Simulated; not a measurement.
## Quasiparticle gap of TeWSe (2H monolayer (Janus))

Wanted: the gap of TeWSe (2H monolayer (Janus)) with a many-body correction, and the time that it takes.

Program: the unnamed code. Level of theory: HSE06, then G0W0 on it, plane waves, PAW. Results are calculated unless marked as measured.

### Step 1. Set-up

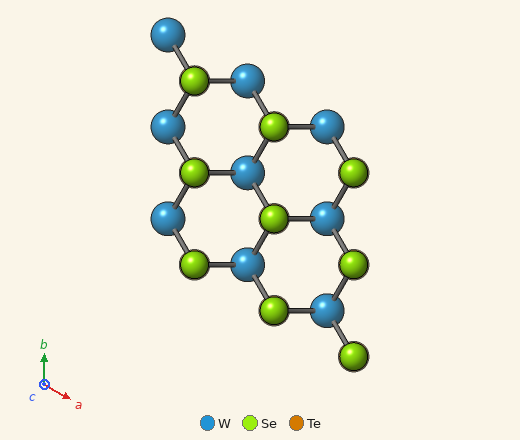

The cell as given, from above (tungsten blue, selenium green, tellurium orange). 3×3×1 cells are drawn.

The cell holds 3 atoms: 1 W, 1 Se and 1 Te. Its edges and angles: a = 3.381 Å, b = 3.381 Å, c = 30.200 Å, α = 90.0°, β = 90.0°, γ = 120.0°. Vacuum lies along c.

The structure was relaxed with PBEsol. The runs that relaxed it are not among those shown. Spin-orbit coupling is left out unless a step names it. The Coulomb interaction is cut off across the vacuum.

The logs state that the PAW files were generated under PBE.

### Step 2. The starting point: HSE06

HSE06 mixes in a quarter of exact exchange at short range.

This step: DFT, HSE06, plane waves, PAW; PAW set soft_1.

File input.yaml:

```yaml
crystal:
  lattice:
    - [3.3814410947, 0.0, 0.0]
    - [-1.6907205473, 2.9284138894, 0.0]
    - [0.0, 0.0, 30.2]
  atoms:
    - { symbol: W, position: [0.3333333333, 0.6666666667, 0.5041438532] }
    - { symbol: Se, position: [0.6666666667, 0.3333333333, 0.5577226774] }
    - { symbol: Te, position: [0.6666666667, 0.3333333333, 0.4422773226] }
  periodic: [true, true, false]
kpoints:
  mp_grid: { grid: [6, 6, 1] }
  band_path:
    path:
      - [0.0, 0.0, 0.0]
      - [0.5, 0.0, 0.0]
      - [0.3333333333, 0.3333333333, 0.0]
      - [0.2, 0.2, 0.0]
    npoints: 1
hamiltonian:
  xc: hse06
  pseudopotentials: { kind: paw, paw: { folder: soft_1 } }
scf:
  occupations: { method: fixed }
  n_extra_bands: 5
  convergence: { dr2_threshold: 1.0e-10 }
output:
  eigenvalues: true
  write_density: true
  write_potential: true
  elf: true
  volumetric_format: npy
```

On the command line:

```console
$ dft run input.yaml --threads 4 --pin off --max-ram 17510MiB --backend cpu --events-out ev --progress --plain --runs-dir out
```

Numbers of over 12 decimals in the logs are rounded to 6 here.

Output:

```text
scf.n_extra_bands = 5 over 23 filled bands (N_el = 46.0): the run solves 28 bands
Engine: dft, aarch64-unknown-linux-gnu
Pseudopotentials: kind: paw
Pseudopotential: W, paw, valence charge 14, recommended cutoff 420 eV (normal), soft_1/W.paw
Pseudopotential: Se, paw, valence charge 16, recommended cutoff 420 eV (normal), soft_1/Se.paw
Pseudopotential: Te, paw, valence charge 16, recommended cutoff 420 eV (normal), soft_1/Te.paw
Functional definition: HSE06
  parameter a = 0.25
  parameter omega = 0.11/bohr
  exchange = pbe_x - a*pbe_x_sr(omega) + a*exact_x_sr(omega)
  correlation = pbe_c
davidson cushion auto → on  (no smearing: the cushion is to keep the highest requested band from converging to the state above it; pin scf.eigensolver.cushion to override)
Crystal: 3 atoms, lattice volume = 299.048 Å³
Basis set: ecut = 420 eV, 5885 PW (Γ)
Bands: 28, of which v1, the nominal top of the filled ones, is band 23 counted from 1 (22 counted from 0)
Symmetry: 6 space group operations
Space group: P3m1 (ITA 156), of the structure as read, at distance tolerance 6.7e-5 Å
k-points: 7 of 36 (time reversal used)
Non-local potential: W, projectors of the file, l = 0: 3, l = 1: 2, l = 2: 2, l = 3: 1
Non-local potential: Se, projectors of the file, l = 0: 2, l = 1: 2, l = 2: 3, l = 3: 1
Non-local potential: Te, projectors of the file, l = 0: 2, l = 1: 2, l = 2: 2, l = 3: 1
PAW form: soft (Blöchl's): semilocal exchange-correlation on the pseudo side does not see the compensation charge
PAW frozen core: W, regenerated for the run's functional, and the local potential with it (the file was generated under x = pbe(κ = 0.804, μ = 0.219515), c = pbe(β = 0.066725))
PAW frozen core: Se, regenerated for the run's functional, and the local potential with it (the file was generated under x = pbe(κ = 0.804, μ = 0.219515), c = pbe(β = 0.066725))
PAW frozen core: Te, regenerated for the run's functional, and the local potential with it (the file was generated under x = pbe(κ = 0.804, μ = 0.219515), c = pbe(β = 0.066725))
PAW one-centre angular grid: W, 590 points (default); XC on 64 Gauss nodes
PAW one-centre angular grid: Se, 590 points (default); XC on 64 Gauss nodes
PAW one-centre angular grid: Te, 590 points (default); XC on 64 Gauss nodes
Initial density: superposition of atomic densities (neutral atoms: chi_scale 0, normalization atom)
Initial wavefunctions: pseudopotential atomic-orbital guess
Functional: x = pbe(κ = 0.804, μ = 0.219515), c = pbe(β = 0.066725), warm-up for x = pbe(κ = 0.804, μ = 0.219515) + 0.25 (exact − pbe) at short range (hse, ω = 0.207870 Å⁻¹), c = pbe(β = 0.066725); HSE06 as pw.x's `hse` composes it (authors' and Libxc's form: `xc: wpbeh`)
iter 1 solved again at ethr=4.30e-3 eV; its pass at ethr=1.00e-1 eV (dr2=1.98e0 eV) is discarded
SCF iter   1: F=—  HF=-22836.251862 eV  |F-HF|=—  |Δ(HF+E_count)|=         —  Δρ=1.51e-2  dr2=2.15e0  ethr=4.30e-3  ⟨swp⟩=4.7  Hψ=1073  notcnv=0
preconditioner: auto → none  [insulator: Δε(μ)=1.337 eV  Ē_g=8.477 eV  n_scr=18 (ndim 8)  ℏωp=9.1 eV  f_vac=0.748]
SCF iter   2: F=—  HF=-22837.973446 eV  |F-HF|=—  |Δ(HF+E_count)|=    1.72e0  Δρ=2.30e-2  dr2=2.50e1  ethr=4.30e-3  ⟨swp⟩=7.7  Hψ=649  notcnv=0  defer=4  recentre
SCF iter   3: F=—  HF=-22836.080679 eV  |F-HF|=—  |Δ(HF+E_count)|=    1.89e0  Δρ=1.15e-2  dr2=1.71e0  ethr=4.30e-3  ⟨swp⟩=4.9  Hψ=563  notcnv=0
SCF iter   4: F=—  HF=-22835.904416 eV  |F-HF|=—  |Δ(HF+E_count)|=   1.76e-1  Δρ=7.18e-3  dr2=1.91e-1  ethr=3.73e-3  ⟨swp⟩=2.6  Hψ=442  notcnv=0
SCF iter   5: F=—  HF=-22835.877537 eV  |F-HF|=—  |Δ(HF+E_count)|=   2.69e-2  Δρ=2.66e-3  dr2=2.10e-2  ethr=4.16e-4  ⟨swp⟩=4.0  Hψ=530  notcnv=0
SCF iter   6: F=—  HF=-22835.877328 eV  |F-HF|=—  |Δ(HF+E_count)|=   2.09e-4  Δρ=1.64e-3  dr2=1.47e-2  ethr=4.56e-5  ⟨swp⟩=4.0  Hψ=638  notcnv=0
SCF iter   7: F=—  HF=-22835.874357 eV  |F-HF|=—  |Δ(HF+E_count)|=   2.97e-3  Δρ=6.52e-4  dr2=2.55e-3  ethr=3.20e-5  ⟨swp⟩=3.0  Hψ=460  notcnv=0
iter 8 solved again at ethr=1.16e-7 eV; its pass at ethr=5.55e-6 eV (dr2=5.35e-5 eV) is discarded
SCF iter   8: F=-22835.873933 eV  HF=-22835.873964 eV  |F-HF|=3.04e-5  |Δ(HF+E_count)|=   3.94e-4  Δρ=1.26e-4  dr2=5.16e-5  ethr=1.16e-7  ⟨swp⟩=4.3  Hψ=1077  notcnv=0
SCF 1 stopped early in 8 iterations: F = -22835.873933 eV  dr2 = 5.16e-5
  greatest PAW one-centre occupation: 1.000 electrons in one spin orbital (limit 2), on the Se atom at site 1 (counted from 0), in its partial waves of l = 2
Initial density: handed on by an earlier stage of this run
Initial wavefunctions: those handed on with the density
Functional: x = pbe(κ = 0.804, μ = 0.219515) + 0.25 (exact − pbe) at short range (hse, ω = 0.207870 Å⁻¹), c = pbe(β = 0.066725); HSE06 as pw.x's `hse` composes it (authors' and Libxc's form: `xc: wpbeh`)
Exchange kernel: α = 0.2500, screened, ω = 0.2079 Å⁻¹, Wigner–Seitz truncation, v(0) = 1045.6313 eV·Å³, q-mesh 6×6×1, nearest image of the exchange supercell L = 20.29 Å, pair-density grid 18×18×128, without the augmentation charges, whose exchange is taken in its separable form by FFT convolution over the k-point mesh (sized by the pseudopotential files, 20×20×216 at the most), smooth part of the exact exchange by density-matrix convolution
Frozen-core exchange: fock
[...]
preconditioner: auto → none  [insulator: Δε(μ)=1.955 eV  Ē_g=9.495 eV  n_scr=18 (ndim 8)  ℏωp=9.1 eV  f_vac=0.754]
[...]
SCF 2 stopped early in 6 iterations: F = -22842.731208 eV  dr2 = 6.50e-6
hybrid outer 1: dexx = +8.952e-3 eV, tail = 8.39e-5 eV
Exchange kernel: α = 0.2500, screened, ω = 0.2079 Å⁻¹, Wigner–Seitz truncation, v(0) = 1045.6313 eV·Å³, q-mesh 6×6×1, nearest image of the exchange supercell L = 20.29 Å, pair-density grid 18×18×128, without the augmentation charges, whose exchange is taken in its separable form by FFT convolution over the k-point mesh (sized by the pseudopotential files, 20×20×216 at the most), smooth part of the exact exchange by density-matrix convolution
Frozen-core exchange: fock
SCF iter   1: F=—  HF=-22842.731390 eV  |F-HF|=—  |Δ(HF+E_count)|=         —  Δρ=2.73e-5  dr2=2.42e-6  ethr=9.12e-7  ⟨swp⟩=3.6  Hψ=452  notcnv=0
preconditioner: auto → none  [insulator: Δε(μ)=1.964 eV  Ē_g=9.456 eV  n_scr=18 (ndim 8)  ℏωp=9.1 eV  f_vac=0.754]
SCF iter   2: F=—  HF=-22842.731391 eV  |F-HF|=—  |Δ(HF+E_count)|=   8.79e-7  Δρ=1.37e-5  dr2=5.23e-7  ethr=3.64e-9  ⟨swp⟩=5.0  Hψ=699  notcnv=0
SCF iter   3: F=—  HF=-22842.731391 eV  |F-HF|=—  |Δ(HF+E_count)|=   3.83e-7  Δρ=5.61e-6  dr2=1.02e-7  ethr=9.94e-10  ⟨swp⟩=4.9  Hψ=566  notcnv=0  defer=1
iter 4 solved again at ethr=9.62e-12 eV; its pass at ethr=1.96e-10 eV (dr2=4.42e-9 eV) is discarded
SCF iter   4: F=—  HF=-22842.731391 eV  |F-HF|=—  |Δ(HF+E_count)|=   1.98e-8  Δρ=1.20e-6  dr2=6.13e-9  ethr=9.62e-12  ⟨swp⟩=3.9  Hψ=980  notcnv=0  defer=1
SCF iter   5: F=—  HF=-22842.731391 eV  |F-HF|=—  |Δ(HF+E_count)|=   1.30e-8  Δρ=5.64e-7  dr2=6.49e-9  ethr=9.54e-12  ⟨swp⟩=6.1  Hψ=620  notcnv=0  defer=2
SCF iter   6: F=—  HF=-22842.731391 eV  |F-HF|=—  |Δ(HF+E_count)|=   1.21e-9  Δρ=1.73e-7  dr2=4.55e-10  ethr=9.54e-12  ⟨swp⟩=4.0  Hψ=517  notcnv=0  defer=1
SCF iter   7: F=—  HF=-22842.731391 eV  |F-HF|=—  |Δ(HF+E_count)|=  2.91e-11  Δρ=7.04e-8  dr2=1.53e-10  ethr=1.33e-12 (applied; sched 1.00e-12)  ⟨swp⟩=3.4  Hψ=484  notcnv=0
SCF iter   8: F=—  HF=-22842.731391 eV  |F-HF|=—  |Δ(HF+E_count)|=  3.17e-10  Δρ=1.14e-7  dr2=1.32e-10  ethr=1.46e-12 (applied; sched 1.00e-12)  ⟨swp⟩=7.0  Hψ=521  notcnv=0
SCF iter   9: F=-22842.731391 eV  HF=-22842.731391 eV  |F-HF|=9.46e-11  |Δ(HF+E_count)|=  1.46e-11  Δρ=3.15e-8  dr2=1.53e-11  ethr=1.16e-12 (applied; sched 1.00e-12)  ⟨swp⟩=2.4  Hψ=437  notcnv=0
SCF 3 converged in 9 iterations: F = -22842.731391 eV  dr2 = 1.53e-11
hybrid outer 2: dexx = +7.813e-7 eV, tail = 2.87e-8 eV, Δε = 4.12e-3 eV (about 1.31e-4 eV left of the loop's levels)
NSCF: frozen V_eff on 4 k-points
WARN: The output density's exchange-correlation potential varies sharply where the density is thin. Do not read a vacuum level from v_tot or v_xc, or from such a field of the output density. On a cell that repeats whose density bears no net charge and no dipole along the vacuum's axis use v_es (v_loc + v_h of the components); under efield.dipole_correction with no amplitude use v_es + v_field, which holds any externa [...]
hybrid SCF converged: 2 outer / 15 inner (+8 warm-up), last move |dexx| = 7.81e-7 eV, tail = 2.87e-8 eV
Stability not checked: this state was not tested for a lower state beside it, because the functional holds exact exchange (a hybrid, or Hartree-Fock), whose exchange loop this test does not read (fock_operator; see scf.lower_state_search)
Free energy (F): -22842.731391 eV
Frozen-core exchange: fock
Harris-Foulkes:  -22842.731391 eV  (|F-HF|=9.46e-11)
Internal energy: -22842.731391 eV  (E = F + TS)
E sigma→0 (E₀):  -22842.731391 eV
Fermi energy:    -5.264229 eV
--- Per-component energies (eV) ---
  E_band       = -1645.394827
  E_kinetic    = 704.469545
  E_local      = -116413.037860  (includes V_loc(G=0)·N_el)
  E_nonlocal   = -313.931850
  E_hartree    = 57829.371818
  E_xc         = -380.603319
  E_vxc        = -338.734853  (∫ρ·V_xc dr)
  E_exx        = -154.249324  (= α·E_x^exact, valence–valence)
  E_paw        = -15324.849795  (= ΣΔE_a)
  E_vpaw       = -634.405075  (= ΣTr[D̂ρ^β])
  E_aug_tail   = -0.000125  (compensation charges beyond the density's cutoff)
  E_ewald      = 51214.274528
  E_core_change = -4.175009  (= ΣΔE_core)
  E_smearing   = -0.000000  (= −TS)
  E_closure    = 0.000000  (closes the sum)
  Σ components = -22842.731391   (vs F -22842.731391, Δ=-7.28e-12)
--- Band table (eV; the first three rows and the last of 7) ---
  k-point 0: bands = [... 19 lower, -7.8190, -6.1988, -6.1988, -5.5903, -1.6493, -1.6493, -0.9099, -0.7819, ... 1 higher]
  k-point 1: bands = [... 19 lower, -7.6337, -6.7442, -6.5882, -5.7829, -2.5423, -2.0186, -1.8144, -0.7760, ... 1 higher]
  k-point 2: bands = [... 19 lower, -8.0848, -7.4613, -6.5415, -6.2254, -2.9127, -2.4485, -1.3601, -0.2672, ... 1 higher]
  k-point 6: bands = [... 19 lower, -9.1923, -9.0314, -7.6902, -5.2642, -3.2999, -2.2555, -1.2037, 0.2886, ... 1 higher]
  the weakly bound empty levels are not read free of the cell's end (exact_exchange)
```

Wall time 80 s (4 threads of Arm Neoverse V1, shared host); peak memory 4.4 GiB; 5 min of CPU time.

Numbers from this step:

```yaml
gap: 1.959 eV
valence_top_at: K
conduction_bottom_at: k = (0.200, 0.200, 0.000)
least_direct_gap: 1.964 eV
cell_height: 30.20 Å
thickness_between_outer_atoms: 3.486 Å
ionisation_potential_top_face: 5.647 eV
electron_affinity_top_face: 3.688 eV
exact_exchange_fraction: 0.25
```

Over mesh and listed points the gap is 1.959 eV, from k = (0.333, 0.333, 0.000) to k = (0.200, 0.200, 0.000). The least direct gap found is 1.964 eV, at k = (0.333, 0.333, 0.000). On the 6×6×1 mesh alone the same run gives 1.964 eV, so that mesh misses an edge of HSE06: 1.964 − 1.959 = +0.005 eV. The program's warnings for this run: xc potential rough in thin density.

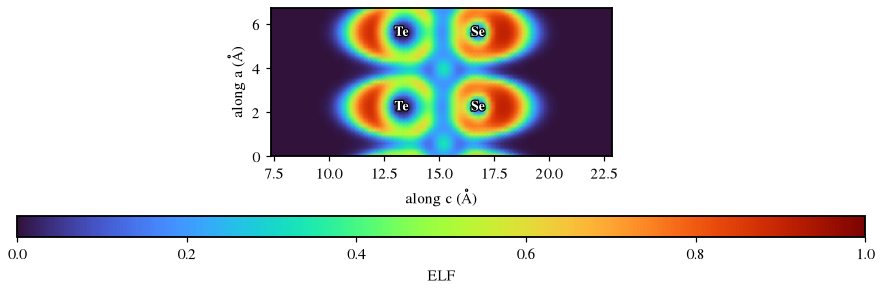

ELF in the ca plane at fractional y = 0.333, with atoms of Se and Te within 0.2 Å of it. It is the smooth field of the valence electrons, not physical close to the nuclei. The far vacuum is left out of the map.

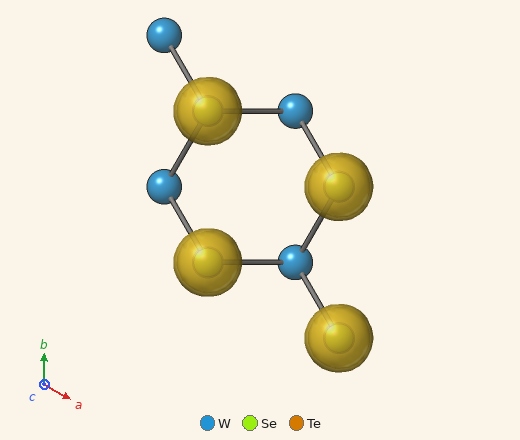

Surface of ELF = 0.83. 2×2×1 cells are drawn.

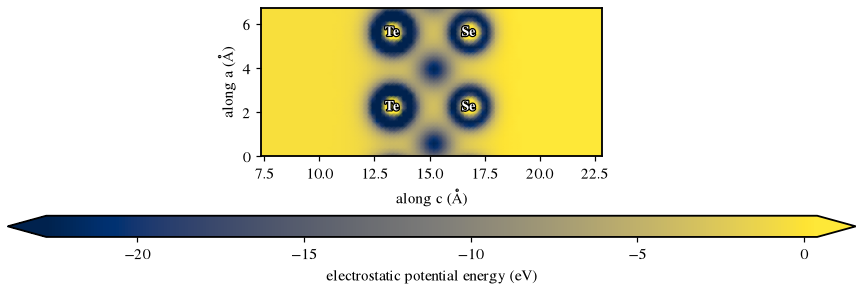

Electrostatic potential energy in the ca plane at fractional y = 0.333, with atoms of Se and Te within 0.2 Å of it. With pseudopotentials it is smooth inside the atoms' cores, unlike the true potential. The far vacuum is left out of the map.

[end of part 1 of 2]

[Paths, hosts, dates, memory and timing lines, banners, echoed tables and standing remarks are left out of the program output.]

[Logs are printed without paths, hosts, clocks, repeated set-up lines and the standing remarks that a program may print on its own settings, such as how far it seeks lower states.]

[Runs of the session that timed out or met a known fault of the program may be left out.]

[Cells called generated may have been cut or substituted from an entry of the Crystallography Open Database or the Materials Project.]

[Hosts, paths, dates, database ids (printed as entryN), source tags and the programs' standing remarks are cut or masked in the printed files.]
